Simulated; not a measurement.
## Electronic structure of CH₄BNO in real space

Input file:

```
crystal:
  periodic: [false, false, false]
  atoms:
    - {symbol: B, position_ang: [-0.967607, 0.880912, -0.281339]}
    - {symbol: C, position_ang: [0.184905, -0.084554, -0.044169]}
    - {symbol: N, position_ang: [0.899960, -1.045262, 0.491366]}
    - {symbol: O, position_ang: [0.513742, 0.623735, -1.032453]}
    - {symbol: H, position_ang: [-1.895137, 0.509556, -0.937659]}
    - {symbol: H, position_ang: [-1.000717, 1.894425, 0.351652]}
    - {symbol: H, position_ang: [0.550114, -1.555455, 1.281671]}
    - {symbol: H, position_ang: [1.806742, -1.280455, 0.115031]}
basis:
  gaussian: {orbitals: def2-TZVPP}
hamiltonian: {xc: pbe0, dispersion: d4}
output: {orbitals: {seedname: orbitals}}
```

Run with:

```sh
dft run in.yaml --threads 2 --pin off --events-out ev --progress --plain --max-ram 4352MiB
```

Geometry: PBE0-D4/def2-TZVP.

All numbers below come from RKS PBE0-D4/def2-TZVPP.

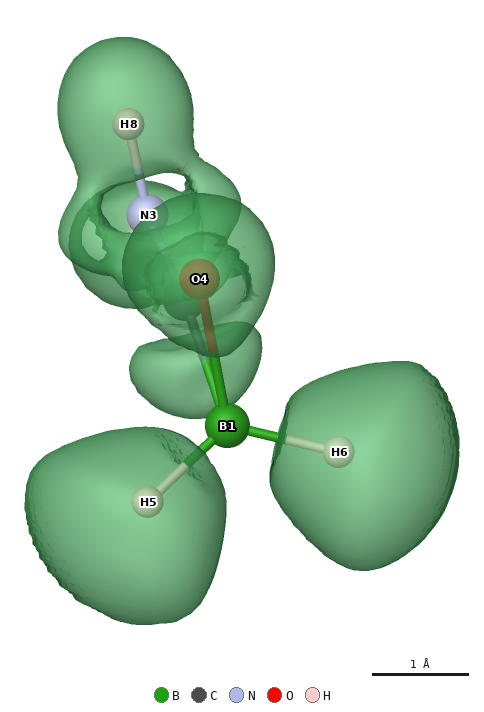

Figure 1. Isosurface of the electron localisation function at 0.8 (green), seen at an oblique angle. Core shells and regions of very low density are left out.

What do the ELF domains correspond to?

The surface consists of one region between bonded B–C atoms (shared pairs), two regions around hydrogen nuclei, one region on O in which the atom's valence shell and bonds are merged and one joined region spread over several atoms (H, N), in which their bonds and any lone pairs are merged. Profiles from the grid: C–O (1.26 Å): the ELF peaks at about 0.85 between the atoms, as expected for a short, strongly polar bond. C–N (1.31 Å): the ELF peaks at about 0.90 between the atoms (localised, covalent bonding).

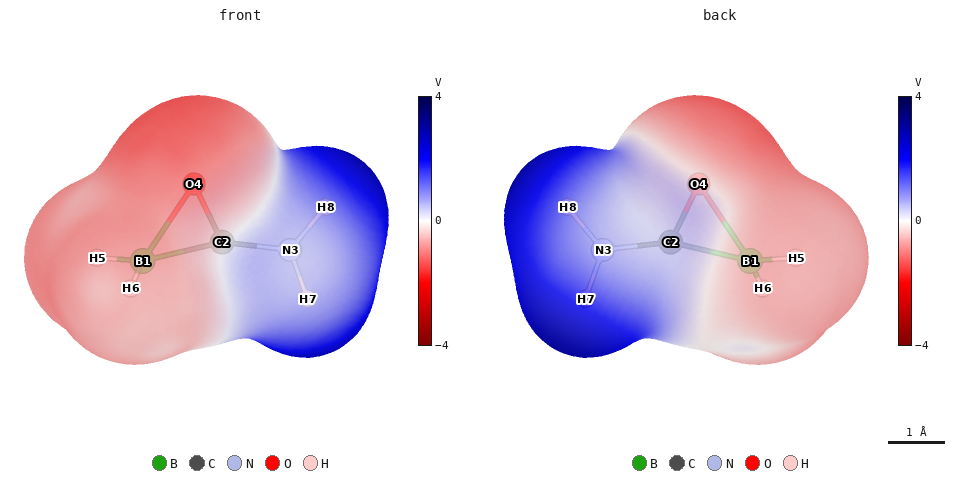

Figure 2. The electrostatic potential painted on the density surface at 0.002 e/bohr³, seen from the front and from behind; red is negative and blue positive.

Describe the electrostatic potential map.

The most negative region (about −1.3 V) lies over O4, the most positive (about +3.0 V) over H7. O4 is a likely acceptor of a hydrogen bond.

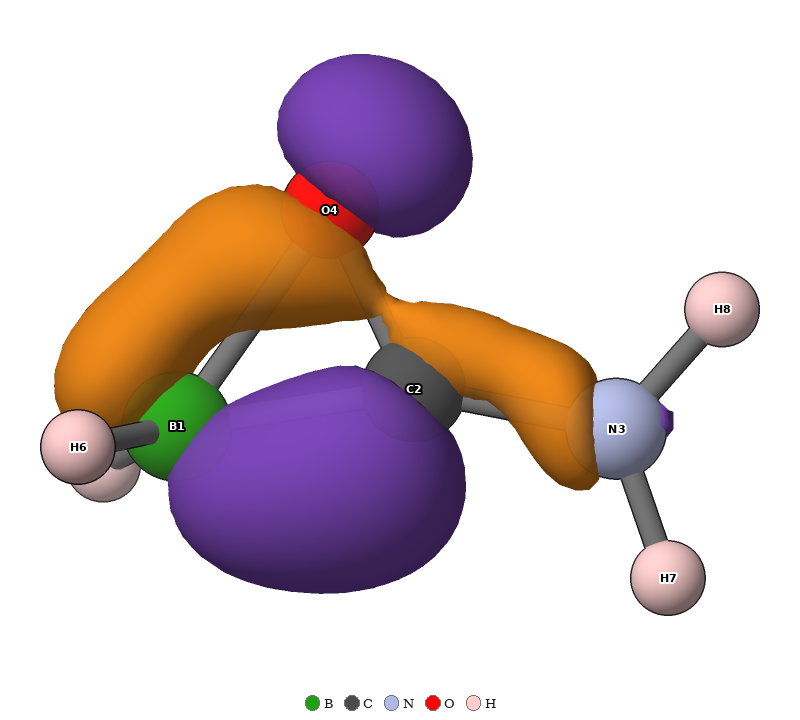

Figure 3. The HOMO at ±0.2 Å⁻³ᐟ² (orange and purple are the two phases), seen across its widest extent.

Where does this orbital lie, and at what energy?

Its weight (Hirshfeld) is mainly on O4 (about 35 %), C2 (about 30 %) and B1 (about 25 %). Its energy is −8.18 eV.

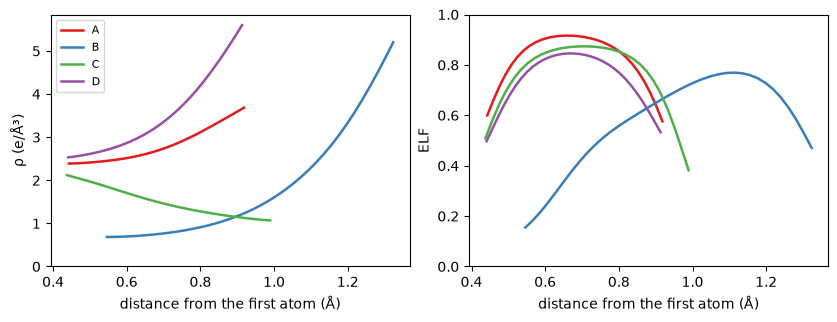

Figure 4. Electron density and ELF along straight lines between neighbouring atoms. The curves leave out the atomic cores.

Which curve belongs to which contact (B–O, C–B, C–N and C–O)? The first atom named is at distance zero.

Curve A: C–N (1.31 Å): ρ is about 2.6 e/Å³ halfway; the ELF peaks at about 0.90 between the atoms: localised, covalent bonding. Curve B: B–O (1.68 Å): ρ is about 1 e/Å³ halfway; the ELF peaks at about 0.75 in the valence shell of O, 0.6 Å from its nucleus, and is about 0.60 at the midpoint. Curve C: C–B (1.52 Å): ρ at the midpoint is about 1.3 e/Å³; the ELF peaks at about 0.85 between the atoms: a covalent bond. Curve D: C–O (1.26 Å): ρ is about 3 e/Å³ halfway; the ELF peaks at about 0.85 between the atoms: a polar covalent bond.

Cost: the PBE0-D4/def2-TZVPP single point behind this (8 atoms in its input) took 0.85 s on 2 threads of AMD EPYC 9R45. The host was shared with other jobs. The program was a development build.
